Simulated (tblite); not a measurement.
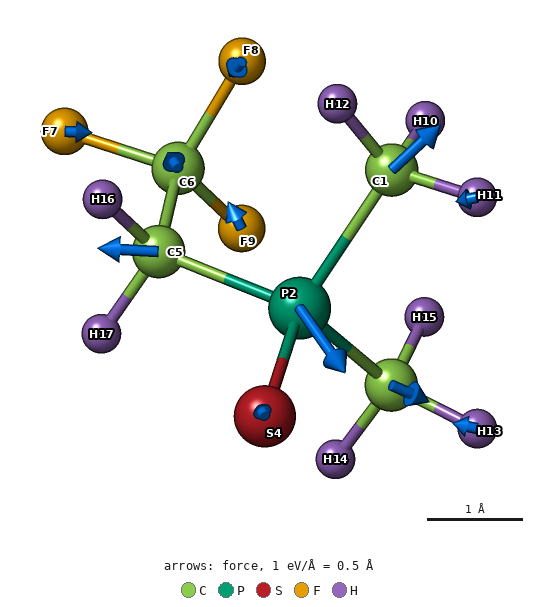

Starting geometry of C4H8F3PS with the computed forces as blue arrows. A ball-and-stick model, seen from a free direction.

These are results of GFN2-xTB geometry optimisation, gas phase (tblite), not measurements. 

> Is this structure relaxed? If not, where do the atoms go?

It isn't relaxed: the largest force vector, on the P atom, is 2.11 eV/Å. The final displacements follow the starting forces only in part (cosine between the two patterns 0.36). An F atom moves most after the best rigid fit: 0.12 Å. By element the largest moves are F 0.12 Å, H 0.10 Å, C 0.08 Å, P 0.06 Å, S 0.06 Å. Near-neighbour distances that change, for instance: C–P 1.792 → 1.869 Å, C–P 1.789 → 1.834 Å, C–C 1.485 → 1.506 Å, C–H 1.107 → 1.090 Å. Among the angles between lasting bonds that change: S–P–C 113.2° → 109.3°, H–C–H 106.5° → 110.0°, H–C–H 106.6° → 110.0°. After 46 geometry steps the energy has fallen by 0.180 eV.
